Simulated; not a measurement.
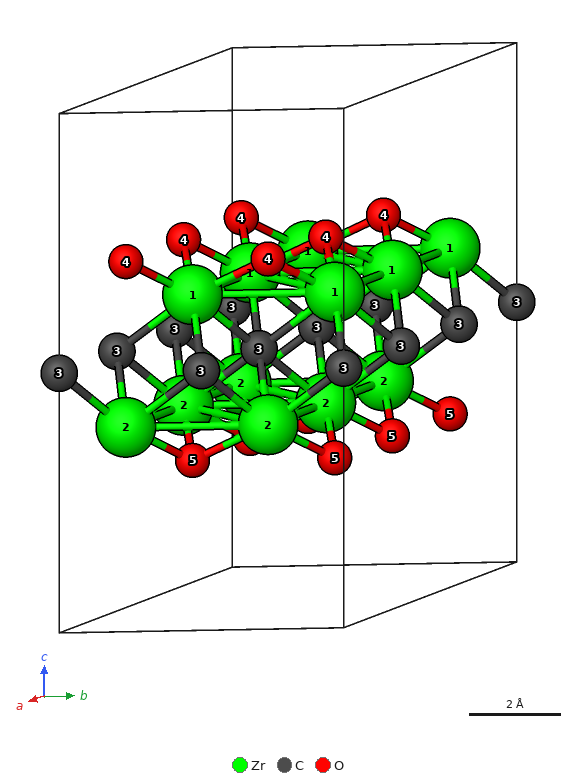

Figure 1. The input geometry (ball-and-stick view of the 3 × 2 repeat of the cell, with the vacuum cut short, seen slightly off an axis; atoms are numbered from 1 in the order of the input).

## Zr2CO2: geometry relaxation (part 1 of 3)

Zr2CO2 (slab, 5 atoms in the cell), computed with DFT, PBE, dispersion d3bj, plane waves, PAW, no spin polarisation.

Some settings of this run were made unusual or wrong on purpose. Figures and captions count atoms from 1; the log counts them from 0 in places.

Input file:
```yaml
crystal:
  lattice:
    - [3.159580111, 0.0, 0.0]
    - [-1.5797900555, 2.7362766414, 0.0]
    - [0.0, 0.0, 34.0]
  atoms:
    - { symbol: Zr, position: [0.3333333333, 0.6666666667, 0.5410098232] }
    - { symbol: Zr, position: [0.6666666667, 0.3333333333, 0.4589901768] }
    - { symbol: C, position: [0.0, 0.0, 0.5] }
    - { symbol: O, position: [0.6666666667, 0.3333333333, 0.5681959499] }
    - { symbol: O, position: [0.3333333333, 0.6666666667, 0.4318040501] }
  periodic: [true, true, false]
basis:
  ecutwfc: "120 eV"
kpoints:
  mp_grid: { grid: [9, 9, 1] }
hamiltonian:
  xc: pbe
  dispersion: d3bj
scf:
  occupations: { method: gaussian, width: 0.02 }
  max_iter: 60
output:
  forces: true
  eigenvalues: true
  stress: true
relax:
  adjacent_minimum: "off"
  f_tol: 0.01
  max_steps: 40
```

Run on 1 thread of an Arm (aarch64) CPU, shared host.

Launched with:
```bash
dft run input.yaml --threads 1 --pin off --max-ram 3072MiB --backend cpu --events-out ev --progress --plain --runs-dir out
```

Output:
```
Warning: basis.ecutwfc = 120 eV is below the records' recommended 420 eV, and the density's cutoff is lower with it unless basis.ecutrho_ratio is high enough to keep the records' density cutoff: compare with a run at a higher cutoff
Warning: output.stress: scf.convergence.dr2_threshold = 1e-7 eV (the SCF's general default) is looser than the 5e-10 eV advised for a printed stress (1e-10 eV for each atom of the cell: 5). What an SCF threshold leaves in a stress goes as its square root, and in the free energy as the threshold itself, and one threshold admits the most on a small cell: of the crystals measured, under no hybrid functional and no lock of the moments, on runs that ended without the residual-converged pass, on stresses that held no estimate of that error, the worst erred by over 100 MPa in a component at 1e-7 eV an atom and by under 5 at 1e-10. Every solve of this run answers to scf.convergence.dr2_threshold, and the tensor of one is reported: a single SCF on the reported geometry and on this run's grids (its basis.xc_grid and basis.ecutrho_ratio typed), with scf.convergence.dr2_threshold at 5e-10 eV or tighter, prints it and tightens no other solve. Else set scf.convergence.dr2_threshold to 5e-10 eV or tighter. The threshold is an SCF's pass mark: one that does not reach it within its budget of iterations ends unconverged, or closes short of it on a stop that the run arms, and scf.convergence.dr2_threshold's page says what that costs each kind of run
The last accepted step is kept in [file] (removed where the run ends without a failure and the disk answers)
Engine: dft, aarch64-unknown-linux-gnu
Pseudopotentials: kind: paw
Pseudopotential: Zr, paw, valence charge 12, recommended cutoff 420 eV (normal), Zr.paw
Pseudopotential: C, paw, valence charge 4, recommended cutoff 420 eV (normal), C.paw
Pseudopotential: O, paw, valence charge 6, recommended cutoff 420 eV (normal), O.paw
Functional definition: PBE
  parameter kappa = 0.804
  parameter beta = 0.06672455060314922
  exchange = pbe_x(kappa = kappa, mu = beta*pi^2/3)
  correlation = pbe_c(beta = beta)
Crystal: 5 atoms, lattice volume = 293.946 Å³
Basis set: ecut = 120 eV, 859 PW (Γ), exchange–correlation on 24×24×250 points (8 copies of the dense FFT grid, shifted against one another)
Bands: 25, of which v1, the nominal top of the filled ones, is band 20 counted from 1 (19 counted from 0)
Symmetry: 12 space group operations
Space group: P-3m1 (ITA 164), of the structure as read, at distance tolerance 6.6e-5 Å
k-points: 12 of 81
Non-local potential: Zr, projectors of the file, l = 0: 3, l = 1: 2, l = 2: 2, l = 3: 2
Non-local potential: C, projectors of the file, l = 0: 2, l = 1: 2, l = 2: 1
Non-local potential: O, projectors of the file, l = 0: 2, l = 1: 2, l = 2: 1
PAW form: soft (Blöchl's): semilocal exchange-correlation on the pseudo side does not see the compensation charge
PAW one-centre angular grid: Zr, 590 points (default); XC on 64 Gauss nodes
PAW one-centre angular grid: C, 110 points (default); XC on 64 Gauss nodes
PAW one-centre angular grid: O, 110 points (default); XC on 64 Gauss nodes
Initial density: superposition of atomic densities (neutral atoms: chi_scale 0, normalization atom), corrected by the library's trained network
Initial wavefunctions: pseudopotential atomic-orbital guess
Functional: x = pbe(κ = 0.804, μ = 0.2195149727645171), c = pbe(β = 0.06672455060314922)
SCF iter   1: F=—  HF=-9668.218406 eV  |F-HF|=—  |Δ(HF+E_count)|=         —  Δρ=1.80e-1  dr2=6.24e1  ethr=1.77e-3  ⟨swp⟩=12.5  Hψ=2185  notcnv=0
preconditioner: auto → Resta (q_TF=auto, 1.957 Å⁻¹)  ε∞=2.2  [insulator: Δε(μ)=0.234 eV  Ē_g=9.829 eV  σ=0.020 eV  W_gap=1.00  n_scr=20 (ndim 8)  ℏωp=10.6 eV  f_vac=0.773  D(μ)=0.00/eV (n_scr^D=0)  ε∞_Penn≈2.2  vacuum switching on, ρ_ref=7.0e-3 e/Å³]
SCF iter   2: F=—  HF=-9646.272574 eV  |F-HF|=—  |Δ(HF+E_count)|=    2.19e1  Δρ=6.50e-2  dr2=1.16e1  ethr=1.77e-3  ⟨swp⟩=5.8  Hψ=1157  notcnv=0  defer=12
preconditioner: auto → LDOS  [metal: Δε(μ)=0.017 eV  Ē_g=8.714 eV  σ=0.020 eV  W_gap=0.41  n_scr=20 (ndim 8)  ℏωp=9.7 eV  f_vac=0.767  D(μ)=3.78/eV (n_scr^D=16)  β→1.0]
SCF iter   3: F=—  HF=-9643.054662 eV  |F-HF|=—  |Δ(HF+E_count)|=    3.22e0  Δρ=1.89e-2  dr2=3.17e0  ethr=1.77e-3  ⟨swp⟩=5.2  Hψ=901  notcnv=0  defer=11
SCF iter   4: F=—  HF=-9642.443074 eV  |F-HF|=—  |Δ(HF+E_count)|=   6.12e-1  Δρ=6.61e-3  dr2=3.52e-1  ethr=1.77e-3  ⟨swp⟩=5.9  Hψ=973  notcnv=0  defer=11
SCF iter   5: F=—  HF=-9642.365547 eV  |F-HF|=—  |Δ(HF+E_count)|=   7.75e-2  Δρ=1.97e-3  dr2=4.18e-2  ethr=8.79e-4  ⟨swp⟩=3.3  Hψ=661  notcnv=0  defer=12
SCF iter   6: F=—  HF=-9642.359028 eV  |F-HF|=—  |Δ(HF+E_count)|=   6.52e-3  Δρ=5.39e-4  dr2=1.96e-3  ethr=1.05e-4  ⟨swp⟩=3.2  Hψ=636  notcnv=0  defer=12
SCF iter   7: F=—  HF=-9642.354900 eV  |F-HF|=—  |Δ(HF+E_count)|=   4.13e-3  Δρ=1.71e-4  dr2=5.54e-5  ethr=4.91e-6  ⟨swp⟩=3.5  Hψ=698  notcnv=0  defer=12
SCF iter   8: F=—  HF=-9642.355071 eV  |F-HF|=—  |Δ(HF+E_count)|=   1.71e-4  Δρ=3.75e-5  dr2=2.84e-6  ethr=1.39e-7  ⟨swp⟩=3.2  Hψ=673  notcnv=0  defer=12
SCF iter   9: F=-9642.355081 eV  HF=-9642.355081 eV  |F-HF|=2.71e-7  |Δ(HF+E_count)|=   1.01e-5  Δρ=6.43e-6  dr2=8.17e-8  ethr=6.25e-9  ⟨swp⟩=20.2  Hψ=2340  notcnv=0
SCF 1 converged in 9 iterations: F = -9642.355081 eV  dr2 = 8.17e-8
  greatest PAW one-centre occupation: 1.226 electrons in one spin orbital (limit 2), on the Zr atom at site 1 (counted from 0), in its partial waves of l = 1
relax step   1: F+E_penalty+E_count = -9642.35508128 eV  Δ(F+E_penalty+E_count) = +0.000e0 eV  max|allowed force component| = 5.025e0 eV/Å  Δτ_max = 0.0000 Å  (9 SCF iters, dr2 threshold 2.50e-6 eV, accepted)
Initial density: handed on by an earlier stage of this run
Initial wavefunctions: those handed on with the density
SCF iter   1: F=—  HF=-9645.282751 eV  |F-HF|=—  |Δ(HF+E_count)|=         —  Δρ=7.50e-2  dr2=5.35e0  ethr=3.10e-3  ⟨swp⟩=7.3  Hψ=1229  notcnv=0  defer=5
preconditioner: auto → Resta (q_TF=auto, 1.957 Å⁻¹)  ε∞=2.5  [insulator: Δε(μ)=0.331 eV  Ē_g=7.895 eV  σ=0.020 eV  W_gap=1.00  n_scr=20 (ndim 8)  ℏωp=9.7 eV  f_vac=0.759  D(μ)=0.00/eV (n_scr^D=0)  ε∞_Penn≈2.5  vacuum switching on, ρ_ref=4.5e-3 e/Å³]
SCF iter   2: F=—  HF=-9644.301434 eV  |F-HF|=—  |Δ(HF+E_count)|=   9.81e-1  Δρ=3.68e-2  dr2=1.41e0  ethr=3.10e-3  ⟨swp⟩=3.0  Hψ=734  notcnv=0  defer=12
SCF iter   3: F=—  HF=-9644.236933 eV  |F-HF|=—  |Δ(HF+E_count)|=   6.45e-2  Δρ=1.01e-2  dr2=7.93e-1  ethr=3.10e-3  ⟨swp⟩=3.1  Hψ=514  notcnv=0  defer=12
SCF iter   4: F=—  HF=-9644.098935 eV  |F-HF|=—  |Δ(HF+E_count)|=   1.38e-1  Δρ=1.67e-3  dr2=9.97e-3  ethr=1.98e-3  ⟨swp⟩=3.2  Hψ=653  notcnv=0  defer=12
SCF iter   5: F=—  HF=-9644.093139 eV  |F-HF|=—  |Δ(HF+E_count)|=   5.80e-3  Δρ=4.95e-4  dr2=4.63e-4  ethr=2.49e-5  ⟨swp⟩=3.8  Hψ=757  notcnv=0  defer=12
SCF iter   6: F=—  HF=-9644.093622 eV  |F-HF|=—  |Δ(HF+E_count)|=   4.83e-4  Δρ=1.07e-4  dr2=2.06e-5  ethr=1.16e-6  ⟨swp⟩=3.7  Hψ=663  notcnv=0  defer=12
SCF iter   7: F=-9644.093639 eV  HF=-9644.093638 eV  |F-HF|=1.15e-6  |Δ(HF+E_count)|=   1.60e-5  Δρ=1.85e-5  dr2=1.18e-6  ethr=5.15e-8  ⟨swp⟩=16.8  Hψ=1789  notcnv=0
SCF 2 converged in 7 iterations: F = -9644.093639 eV  dr2 = 1.18e-6
relax step   2: F+E_penalty+E_count = -9644.09363882 eV  Δ(F+E_penalty+E_count) = -1.739e0 eV  max|allowed force component| = 4.508e0 eV/Å  Δτ_max = 0.1947 Å  (7 SCF iters, dr2 threshold 1.00e-4 eV, accepted)
SCF iter   1: F=—  HF=-9646.825814 eV  |F-HF|=—  |Δ(HF+E_count)|=         —  Δρ=7.50e-2  dr2=5.75e0  ethr=3.10e-3  ⟨swp⟩=7.3  Hψ=1242  notcnv=0  defer=2
preconditioner: auto → LDOS  [insulator: Δε(μ)=0.147 eV  Ē_g=7.357 eV  σ=0.020 eV  W_gap=0.67  n_scr=20 (ndim 8)  ℏωp=9.7 eV  f_vac=0.752  D(μ)=3.81/eV (n_scr^D=16)  ε∞_Penn≈2.7  β→1.0]
SCF iter   2: F=—  HF=-9645.881695 eV  |F-HF|=—  |Δ(HF+E_count)|=   9.44e-1  Δρ=1.21e-2  dr2=5.69e-1  ethr=3.10e-3  ⟨swp⟩=3.7  Hψ=856  notcnv=0  defer=12
SCF iter   3: F=—  HF=-9645.729316 eV  |F-HF|=—  |Δ(HF+E_count)|=   1.52e-1  Δρ=4.12e-3  dr2=5.76e-2  ethr=1.42e-3  ⟨swp⟩=2.6  Hψ=599  notcnv=0  defer=12
SCF iter   4: F=—  HF=-9645.733820 eV  |F-HF|=—  |Δ(HF+E_count)|=   4.50e-3  Δρ=1.39e-3  dr2=1.27e-2  ethr=1.44e-4  ⟨swp⟩=3.5  Hψ=757  notcnv=0  defer=12
SCF iter   5: F=—  HF=-9645.735925 eV  |F-HF|=—  |Δ(HF+E_count)|=   2.10e-3  Δρ=7.37e-4  dr2=4.55e-3  ethr=3.16e-5  ⟨swp⟩=2.5  Hψ=522  notcnv=0  defer=12
SCF iter   6: F=—  HF=-9645.735914 eV  |F-HF|=—  |Δ(HF+E_count)|=   1.10e-5  Δρ=2.88e-4  dr2=8.17e-4  ethr=1.14e-5  ⟨swp⟩=3.2  Hψ=546  notcnv=0  defer=12
SCF iter   7: F=-9645.736009 eV  HF=-9645.735968 eV  |F-HF|=4.07e-5  |Δ(HF+E_count)|=   5.43e-5  Δρ=6.35e-5  dr2=5.38e-5  ethr=2.50e-7  ⟨swp⟩=16.5  Hψ=2252  notcnv=0
SCF 3 converged in 7 iterations: F = -9645.736009 eV  dr2 = 5.38e-5
  greatest PAW one-centre occupation: 1.225 electrons in one spin orbital (limit 2), on the Zr atom at site 1 (counted from 0), in its partial waves of l = 1
relax step   3: F+E_penalty+E_count = -9645.73600912 eV  Δ(F+E_penalty+E_count) = -1.642e0 eV  max|allowed force component| = 3.296e0 eV/Å  Δτ_max = 0.1963 Å  (7 SCF iters, dr2 threshold 1.00e-4 eV, accepted)
SCF iter   1: F=—  HF=-9647.823532 eV  |F-HF|=—  |Δ(HF+E_count)|=         —  Δρ=7.44e-2  dr2=6.04e0  ethr=3.10e-3  ⟨swp⟩=9.2  Hψ=1349  notcnv=0  defer=2
preconditioner: auto → LDOS  [insulator: Δε(μ)=0.198 eV  Ē_g=6.925 eV  σ=0.020 eV  W_gap=0.67  n_scr=20 (ndim 8)  ℏωp=9.7 eV  f_vac=0.739  D(μ)=3.82/eV (n_scr^D=16)  ε∞_Penn≈3.0  β→1.0]
SCF iter   2: F=—  HF=-9646.856298 eV  |F-HF|=—  |Δ(HF+E_count)|=   9.67e-1  Δρ=1.05e-2  dr2=3.72e-1  ethr=3.10e-3  ⟨swp⟩=3.2  Hψ=753  notcnv=0  defer=11
SCF iter   3: F=—  HF=-9646.727688 eV  |F-HF|=—  |Δ(HF+E_count)|=   1.29e-1  Δρ=2.75e-3  dr2=2.18e-2  ethr=9.30e-4  ⟨swp⟩=3.2  Hψ=640  notcnv=0  defer=11
SCF iter   4: F=—  HF=-9646.746640 eV  |F-HF|=—  |Δ(HF+E_count)|=   1.90e-2  Δρ=9.25e-4  dr2=7.10e-3  ethr=5.45e-5  ⟨swp⟩=3.2  Hψ=698  notcnv=0  defer=11
SCF iter   5: F=—  HF=-9646.746006 eV  |F-HF|=—  |Δ(HF+E_count)|=   6.34e-4  Δρ=3.65e-4  dr2=2.06e-3  ethr=1.78e-5  ⟨swp⟩=2.3  Hψ=489  notcnv=0  defer=11
SCF iter   6: F=—  HF=-9646.745893 eV  |F-HF|=—  |Δ(HF+E_count)|=   1.13e-4  Δρ=1.33e-4  dr2=2.93e-4  ethr=5.14e-6  ⟨swp⟩=2.2  Hψ=413  notcnv=0  defer=11
SCF iter   7: F=-9646.745971 eV  HF=-9646.745963 eV  |F-HF|=7.76e-6  |Δ(HF+E_count)|=   6.96e-5  Δρ=2.20e-5  dr2=1.89e-6  ethr=2.50e-7  ⟨swp⟩=13.7  Hψ=2149  notcnv=0
SCF 4 converged in 7 iterations: F = -9646.745971 eV  dr2 = 1.89e-6
  greatest PAW one-centre occupation: 1.224 electrons in one spin orbital (limit 2), on the Zr atom at site 1 (counted from 0), in its partial waves of l = 1
relax step   4: F+E_penalty+E_count = -9646.74597066 eV  Δ(F+E_penalty+E_count) = -1.010e0 eV  max|allowed force component| = 1.409e0 eV/Å  Δτ_max = 0.1950 Å  (7 SCF iters, dr2 threshold 1.00e-4 eV, accepted)
SCF iter   1: F=—  HF=-9648.200379 eV  |F-HF|=—  |Δ(HF+E_count)|=         —  Δρ=7.80e-2  dr2=6.79e0  ethr=3.10e-3  ⟨swp⟩=6.0  Hψ=1114  notcnv=0  defer=6
preconditioner: auto → LDOS  [insulator: Δε(μ)=0.026 eV  Ē_g=6.495 eV  σ=0.020 eV  W_gap=0.55  n_scr=20 (ndim 8)  ℏωp=9.7 eV  f_vac=0.726  D(μ)=5.22/eV (n_scr^D=18)  ε∞_Penn≈3.2  β→1.0]
SCF iter   2: F=—  HF=-9647.365874 eV  |F-HF|=—  |Δ(HF+E_count)|=   8.35e-1  Δρ=1.62e-2  dr2=1.27e0  ethr=3.10e-3  ⟨swp⟩=3.4  Hψ=900  notcnv=0  defer=11
SCF iter   3: F=—  HF=-9647.026363 eV  |F-HF|=—  |Δ(HF+E_count)|=   3.40e-1  Δρ=2.93e-3  dr2=6.88e-2  ethr=3.10e-3  ⟨swp⟩=2.4  Hψ=498  notcnv=0  defer=11
SCF iter   4: F=—  HF=-9647.017873 eV  |F-HF|=—  |Δ(HF+E_count)|=   8.49e-3  Δρ=1.63e-3  dr2=3.78e-2  ethr=1.72e-4  ⟨swp⟩=3.8  Hψ=671  notcnv=0  defer=11
SCF iter   5: F=—  HF=-9647.015096 eV  |F-HF|=—  |Δ(HF+E_count)|=   2.78e-3  Δρ=9.10e-4  dr2=1.31e-2  ethr=9.45e-5  ⟨swp⟩=2.3  Hψ=411  notcnv=0  defer=11
SCF iter   6: F=—  HF=-9647.013778 eV  |F-HF|=—  |Δ(HF+E_count)|=   1.32e-3  Δρ=4.27e-4  dr2=2.14e-3  ethr=3.28e-5  ⟨swp⟩=2.4  Hψ=442  notcnv=0  defer=11
SCF iter   7: F=—  HF=-9647.013761 eV  |F-HF|=—  |Δ(HF+E_count)|=   1.67e-5  Δρ=1.31e-4  dr2=6.05e-5  ethr=2.50e-7  ⟨swp⟩=15.4  Hψ=2325  notcnv=0
SCF iter   8: F=-9647.013835 eV  HF=-9647.013839 eV  |F-HF|=3.81e-6  |Δ(HF+E_count)|=   7.80e-5  Δρ=4.21e-5  dr2=9.37e-6  ethr=1.51e-7  ⟨swp⟩=9.6  Hψ=1628  notcnv=0
SCF 5 converged in 8 iterations: F = -9647.013835 eV  dr2 = 9.37e-6
  greatest PAW one-centre occupation: 1.223 electrons in one spin orbital (limit 2), on the Zr atom at site 1 (counted from 0), in its partial waves of l = 1
relax step   5: F+E_penalty+E_count = -9647.01383530 eV  Δ(F+E_penalty+E_count) = -2.679e-1 eV  max|allowed force component| = 1.582e0 eV/Å  Δτ_max = 0.2000 Å  (8 SCF iters, dr2 threshold 1.00e-4 eV, accepted)
iter 1 solved again at ethr=3.32e-4 eV; its pass at ethr=3.10e-3 eV (dr2=1.33e-1 eV) is discarded
SCF iter   1: F=—  HF=-9647.128538 eV  |F-HF|=—  |Δ(HF+E_count)|=         —  Δρ=1.07e-2  dr2=1.31e-1  ethr=3.32e-4  ⟨swp⟩=2.2  Hψ=1008  notcnv=0  defer=11
preconditioner: auto → LDOS  [insulator: Δε(μ)=0.051 eV  Ē_g=6.631 eV  σ=0.020 eV  W_gap=0.67  n_scr=20 (ndim 8)  ℏωp=9.7 eV  f_vac=0.721  D(μ)=3.84/eV (n_scr^D=16)  ε∞_Penn≈3.1  β→1.0]
SCF iter   2: F=—  HF=-9647.118815 eV  |F-HF|=—  |Δ(HF+E_count)|=   9.72e-3  Δρ=2.86e-3  dr2=4.17e-2  ethr=3.29e-4  ⟨swp⟩=3.0  Hψ=703  notcnv=0  defer=11
SCF iter   3: F=—  HF=-9647.098079 eV  |F-HF|=—  |Δ(HF+E_count)|=   2.07e-2  Δρ=8.27e-4  dr2=2.79e-3  ethr=1.04e-4  ⟨swp⟩=3.0  Hψ=699  notcnv=0  defer=11
SCF iter   4: F=—  HF=-9647.097771 eV  |F-HF|=—  |Δ(HF+E_count)|=   3.08e-4  Δρ=3.68e-4  dr2=1.13e-3  ethr=6.99e-6  ⟨swp⟩=3.6  Hψ=639  notcnv=0  defer=11
SCF iter   5: F=—  HF=-9647.098060 eV  |F-HF|=—  |Δ(HF+E_count)|=   2.89e-4  Δρ=1.18e-4  dr2=1.30e-4  ethr=2.83e-6  ⟨swp⟩=2.4  Hψ=475  notcnv=0  defer=11
SCF iter   6: F=—  HF=-9647.098190 eV  |F-HF|=—  |Δ(HF+E_count)|=   1.30e-4  Δρ=3.36e-5  dr2=2.28e-5  ethr=3.26e-7  ⟨swp⟩=3.6  Hψ=655  notcnv=0  defer=11
SCF iter   7: F=-9647.098193 eV  HF=-9647.098192 eV  |F-HF|=9.46e-7  |Δ(HF+E_count)|=   2.81e-6  Δρ=1.04e-5  dr2=6.09e-7  ethr=5.70e-8  ⟨swp⟩=13.4  Hψ=1578  notcnv=0
SCF 6 converged in 7 iterations: F = -9647.098193 eV  dr2 = 6.09e-7
relax step   6: F+E_penalty+E_count = -9647.09819335 eV  Δ(F+E_penalty+E_count) = -8.436e-2 eV  max|allowed force component| = 4.423e-1 eV/Å  Δτ_max = 0.0294 Å  (7 SCF iters, dr2 threshold 1.00e-4 eV, accepted)
SCF iter   1: F=—  HF=-9647.131406 eV  |F-HF|=—  |Δ(HF+E_count)|=         —  Δρ=8.83e-3  dr2=8.72e-2  ethr=2.47e-3  ⟨swp⟩=2.0  Hψ=539  notcnv=0  defer=9
preconditioner: auto → LDOS  [metal: Δε(μ)=0.019 eV  Ē_g=6.597 eV  σ=0.020 eV  W_gap=0.44  n_scr=20 (ndim 8)  ℏωp=9.7 eV  f_vac=0.724  D(μ)=6.13/eV (n_scr^D=20)  β→1.0]
SCF iter   2: F=—  HF=-9647.124366 eV  |F-HF|=—  |Δ(HF+E_count)|=   7.04e-3  Δρ=2.31e-3  dr2=2.17e-2  ethr=2.18e-4  ⟨swp⟩=3.0  Hψ=789  notcnv=0  defer=11
SCF iter   3: F=—  HF=-9647.117300 eV  |F-HF|=—  |Δ(HF+E_count)|=   7.07e-3  Δρ=4.42e-4  dr2=1.64e-3  ethr=5.41e-5  ⟨swp⟩=2.9  Hψ=673  notcnv=0  defer=11
SCF iter   4: F=—  HF=-9647.112620 eV  |F-HF|=—  |Δ(HF+E_count)|=   4.68e-3  Δρ=1.59e-4  dr2=5.09e-4  ethr=4.09e-6  ⟨swp⟩=3.2  Hψ=643  notcnv=0  defer=11
SCF iter   5: F=—  HF=-9647.112773 eV  |F-HF|=—  |Δ(HF+E_count)|=   1.53e-4  Δρ=8.28e-5  dr2=8.37e-5  ethr=1.27e-6  ⟨swp⟩=3.0  Hψ=577  notcnv=0  defer=11
SCF iter   6: F=-9647.112802 eV  HF=-9647.112788 eV  |F-HF|=1.40e-5  |Δ(HF+E_count)|=   1.50e-5  Δρ=2.35e-5  dr2=3.60e-6  ethr=3.83e-8  ⟨swp⟩=15.5  Hψ=2045  notcnv=0
SCF 7 converged in 6 iterations: F = -9647.112802 eV  dr2 = 3.60e-6
relax step   7: F+E_penalty+E_count = -9647.11280207 eV  Δ(F+E_penalty+E_count) = -1.461e-2 eV  max|allowed force component| = 1.038e-1 eV/Å  Δτ_max = 0.0271 Å  (6 SCF iters, dr2 threshold 1.53e-5 eV, accepted)
iter 1 solved again at ethr=1.53e-3 eV; its pass at ethr=3.10e-3 eV (dr2=6.12e-1 eV) is discarded
```

The run behind this (5 atoms in its input) took 14 s (wall time) on one thread (processor not recorded). The program was a development build.
